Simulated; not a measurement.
# LaRu2Si2: phonon calculation

- system: LaRu2Si2 (I4/mmm, 5 atoms in the cell)
- method: DFT PBEsol, scalar-relativistic, plane waves, PAW

The run did not end well. It belongs to a series of runs on one base structure; here: phonons by finite displacements. Figures and captions count atoms from 1; the log counts them from 0 in places.

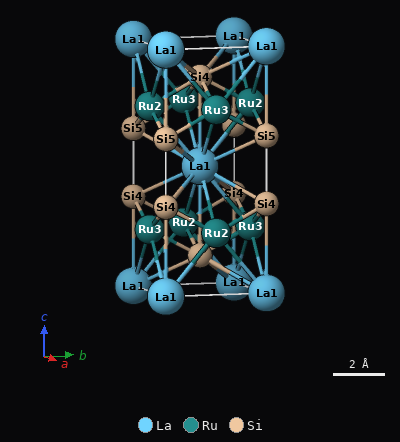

Figure 1. The structure (ball-and-stick view of the cell 2 times as large as that of the calculation, set on its symmetry axes, seen slightly off an axis; atoms are numbered from 1 in the order of the input).

**Input file**
```yaml
crystal:
  lattice:
    - [-2.098440737, 2.098440737, 4.9269985723]
    - [2.098440737, -2.098440737, 4.9269985723]
    - [2.098440737, 2.098440737, -4.9269985723]
  atoms:
    - { symbol: La, position: [0.0, 0.0, 0.0] }
    - { symbol: Ru, position: [0.75, 0.25, 0.5] }
    - { symbol: Ru, position: [0.25, 0.75, 0.5] }
    - { symbol: Si, position: [0.3622035675, 0.3622035675, 0.0] }
    - { symbol: Si, position: [0.6377964325, 0.6377964325, 0.0] }
basis:
  ecutwfc: 420
  ecutrho_ratio: 4
kpoints:
  mp_grid: { grid: [12, 12, 12] }
hamiltonian:
  xc: pbesol
scf:
  occupations: { method: gaussian, width: 0.15 }
output: {}
phonons:
  method: fd
  supercell: [2, 2, 2]
  qpath:
    path:
      - [[0.0, 0.0, 0.0], [0.0, 0.0, 0.5], [0.25, 0.25, 0.25], [0.0, 0.5, 0.0], [0.0, 0.0, 0.0], [0.5, 0.5, -0.5], [0.29534909, 0.70465091, -0.29534909]]
      - [[-0.29534909, 0.29534909, 0.29534909], [0.0, 0.0, 0.0]]
      - [[0.0, 0.0, 0.5], [-0.09069818, 0.09069818, 0.5]]
      - [[0.5, 0.5, -0.09069818], [0.5, 0.5, -0.5]]
    npoints: 6
  temperatures: { t_min: 0, t_max: 1000, t_step: 100 }
```

Hardware: 4 threads of Arm Neoverse N1, 60 GiB of memory available, shared host.

Launched with:
```bash
dft run input.yaml --threads 4 --pin off --max-ram 8192MiB --backend cpu --events-out ev --progress --plain --runs-dir out
```

**What the program printed**
```
Engine: dft, aarch64-unknown-linux-gnu
Pseudopotentials: kind: paw
Pseudopotential: La, paw, valence charge 11, recommended cutoff 420 eV (normal), La.paw
Pseudopotential: Ru, paw, valence charge 16, recommended cutoff 420 eV (normal), Ru.paw
Pseudopotential: Si, paw, valence charge 4, recommended cutoff 420 eV (normal), Si.paw
Functional definition: PBEsol
  exchange = pbesol_x
  correlation = pbesol_c
Crystal: 40 atoms, lattice volume = 694.266 Å³
Basis set: ecut = 420 eV, 13529 PW (Γ), exchange–correlation on 160×160×160 points (8 copies of the dense FFT grid, shifted against one another)
Bands: 245, of which v1, the nominal top of the filled ones, is band 204 counted from 1 (203 counted from 0)
Symmetry: 128 space group operations
k-points: 30 of 216
Non-local potential: La, projectors of the file, l = 0: 3, l = 1: 2, l = 2: 2, l = 3: 3
Non-local potential: Ru, projectors of the file, l = 0: 3, l = 1: 2, l = 2: 2, l = 3: 1
Non-local potential: Si, projectors of the file, l = 0: 2, l = 1: 2, l = 2: 2
PAW form: soft (Blöchl's): semilocal exchange-correlation on the pseudo side does not see the compensation charge
PAW frozen core: La, regenerated for the run's functional, and the local potential with it (the file was generated under x = pbe(κ = 0.804, μ = 0.2195149727645171), c = pbe(β = 0.06672455060314922))
PAW frozen core: Ru, regenerated for the run's functional, and the local potential with it (the file was generated under x = pbe(κ = 0.804, μ = 0.2195149727645171), c = pbe(β = 0.06672455060314922))
PAW frozen core: Si, regenerated for the run's functional, and the local potential with it (the file was generated under x = pbe(κ = 0.804, μ = 0.2195149727645171), c = pbe(β = 0.06672455060314922))
PAW one-centre angular grid: La, 590 points (default); XC on 64 Gauss nodes
PAW one-centre angular grid: Ru, 590 points (default); XC on 64 Gauss nodes
PAW one-centre angular grid: Si, 110 points (default); XC on 64 Gauss nodes
Initial density: handed on by an earlier stage of this run
Initial wavefunctions: those handed on with the density
Functional: x = pbesol(κ = 0.804, μ = 0.12345679012345678), c = pbesol(β = 0.046)
SCF iter   1: F=—  HF=-152333.952108 eV  |F-HF|=—  |Δ(HF+E_count)|=         —  Δρ=6.21e-8  dr2=3.20e-11  ethr=1.00e-12  ⟨swp⟩=3.0  Hψ=18464  notcnv=0
preconditioner: auto → Kerker (q_TF=auto, 2.497 Å⁻¹)  [metal: Δε(μ)=0.005 eV  Ē_g=7.342 eV  σ=0.150 eV  W_gap=0.02  n_scr=202 (ndim 8)  ℏωp=22.9 eV  f_vac=0.000  D(μ)=17.31/eV (n_scr^D=106)]
SCF iter   2: F=-152333.952108 eV  HF=-152333.952108 eV  |F-HF|=0.00e0  |Δ(HF+E_count)|=    0.00e0  Δρ=3.87e-8  dr2=1.23e-11  ethr=1.00e-12  ⟨swp⟩=3.3  Hψ=19803  notcnv=0
SCF 1 converged in 2 iterations: F = -152333.952108 eV  dr2 = 1.23e-11
  greatest PAW one-centre occupation: 0.999 electrons in one spin orbital (limit 2), on the Ru atom at site 37 (counted from 0), in its partial waves of l = 0
phonons: the bands overlap, so this run is a metal and interpolates without the dipole-dipole term. If the crystal is really an insulator or semiconductor, its LO-TO splitting is missing
Symmetry: 2 space group operations
k-points: 68 of 216 (time reversal used)
iter 1 solved again at ethr=3.79e-8 eV; its pass at ethr=3.10e-3 eV (dr2=1.55e-4 eV) is discarded
SCF iter   1: F=—  HF=-152333.951687 eV  |F-HF|=—  |Δ(HF+E_count)|=         —  Δρ=6.66e-5  dr2=1.73e-4  ethr=3.79e-8  ⟨swp⟩=2.0  Hψ=55881  notcnv=0  defer=70
preconditioner: auto → Kerker (q_TF=auto, 2.497 Å⁻¹)  [metal: Δε(μ)=0.005 eV  Ē_g=7.343 eV  σ=0.150 eV  W_gap=0.02  n_scr=202 (ndim 8)  ℏωp=22.9 eV  f_vac=0.000  D(μ)=17.31/eV (n_scr^D=106)]
SCF iter   2: F=—  HF=-152333.951670 eV  |F-HF|=—  |Δ(HF+E_count)|=   1.67e-5  Δρ=3.44e-5  dr2=5.99e-5  ethr=3.79e-8  ⟨swp⟩=1.0  Hψ=14698  notcnv=0  defer=70
SCF iter   3: F=—  HF=-152333.951698 eV  |F-HF|=—  |Δ(HF+E_count)|=   2.86e-5  Δρ=8.86e-6  dr2=3.76e-6  ethr=1.47e-8  ⟨swp⟩=2.0  Hψ=19992  notcnv=0  defer=70
SCF iter   4: F=—  HF=-152333.952089 eV  |F-HF|=—  |Δ(HF+E_count)|=   3.90e-4  Δρ=3.07e-6  dr2=1.52e-7  ethr=9.23e-10  ⟨swp⟩=2.0  Hψ=19838  notcnv=0  defer=70
SCF iter   5: F=—  HF=-152333.952089 eV  |F-HF|=—  |Δ(HF+E_count)|=   1.68e-8  Δρ=8.05e-7  dr2=9.16e-9  ethr=3.72e-11  ⟨swp⟩=2.0  Hψ=27542  notcnv=0  defer=70
SCF iter   6: F=—  HF=-152333.952089 eV  |F-HF|=—  |Δ(HF+E_count)|=   1.11e-9  Δρ=1.96e-7  dr2=7.33e-10  ethr=2.24e-12  ⟨swp⟩=2.0  Hψ=26369  notcnv=0  defer=70
SCF iter   7: F=—  HF=-152333.952089 eV  |F-HF|=—  |Δ(HF+E_count)|=  8.73e-11  Δρ=5.57e-8  dr2=5.05e-11  ethr=1.00e-12  ⟨swp⟩=1.1  Hψ=14754  notcnv=0  defer=70
SCF iter   8: F=-152333.952089 eV  HF=-152333.952089 eV  |F-HF|=2.91e-11  |Δ(HF+E_count)|=    0.00e0  Δρ=1.86e-8  dr2=4.14e-12  ethr=1.00e-12  ⟨swp⟩=6.6  Hψ=87955  notcnv=0
SCF 2 converged in 8 iterations: F = -152333.952089 eV  dr2 = 4.14e-12
  greatest PAW one-centre occupation: 0.999 electrons in one spin orbital (limit 2), on the Ru atom at site 2 (counted from 0), in its partial waves of l = 0
Symmetry: 1 space group operations
k-points: 112 of 216 (time reversal used)
Initial wavefunctions: pseudopotential atomic-orbital guess (no wavefunctions were taken with the density)
iter 1 solved again at ethr=2.46e-6 eV; its pass at ethr=1.00e-1 eV (dr2=1.00e-2 eV) is discarded
SCF iter   1: F=—  HF=-152333.952019 eV  |F-HF|=—  |Δ(HF+E_count)|=         —  Δρ=8.78e-5  dr2=2.68e-5  ethr=2.46e-6  ⟨swp⟩=20.0  Hψ=283019  notcnv=178  reapply=112
the mixing steps aren't corrected for partly filled atomic shells, since the memory limit or a GPU had no room for it. The iterations and, of several solutions, the one reached can differ
SCF iter   2: F=—  HF=-152333.951672 eV  |F-HF|=—  |Δ(HF+E_count)|=   3.47e-4  Δρ=4.81e-5  dr2=8.99e-6  ethr=6.58e-9  ⟨swp⟩=5.6  Hψ=82629  notcnv=0
SCF iter   3: F=—  HF=-152333.951671 eV  |F-HF|=—  |Δ(HF+E_count)|=   6.93e-7  Δρ=1.68e-5  dr2=3.37e-6  ethr=2.20e-9  ⟨swp⟩=3.0  Hψ=63729  notcnv=0
iter 4 solved again at ethr=7.50e-11 eV; its pass at ethr=8.27e-10 eV (dr2=3.06e-7 eV) is discarded
SCF iter   4: F=—  HF=-152333.952060 eV  |F-HF|=—  |Δ(HF+E_count)|=   3.89e-4  Δρ=5.61e-6  dr2=3.13e-7  ethr=7.50e-11  ⟨swp⟩=4.0  Hψ=112032  notcnv=0
SCF iter   5: F=—  HF=-152333.952060 eV  |F-HF|=—  |Δ(HF+E_count)|=   9.14e-9  Δρ=5.15e-6  dr2=3.77e-7  ethr=7.50e-11  ⟨swp⟩=4.0  Hψ=63918  notcnv=0
SCF iter   6: F=—  HF=-152333.952060 eV  |F-HF|=—  |Δ(HF+E_count)|=   3.96e-8  Δρ=1.37e-6  dr2=2.04e-8  ethr=7.50e-11  ⟨swp⟩=3.0  Hψ=51108  notcnv=0
SCF iter   7: F=—  HF=-152333.952060 eV  |F-HF|=—  |Δ(HF+E_count)|=   3.73e-9  Δρ=1.07e-6  dr2=1.55e-8  ethr=8.19e-12 (applied; sched 5.01e-12)  ⟨swp⟩=4.3  Hψ=70647  notcnv=0
SCF iter   8: F=—  HF=-152333.952060 eV  |F-HF|=—  |Δ(HF+E_count)|=   1.46e-9  Δρ=5.89e-7  dr2=4.52e-9  ethr=5.76e-12 (applied; sched 3.81e-12)  ⟨swp⟩=2.0  Hψ=50699  notcnv=0
```

**Outcome**

```tsv
quantity	value
outcome	stopped at the time limit
space group (tolerance 0.01 Å)	I4/mmm (139)
wall time	75 min (CPU time 4.1 h)
peak memory	7.6 GiB
```

The run was cut off by its time limit, so the output is incomplete.
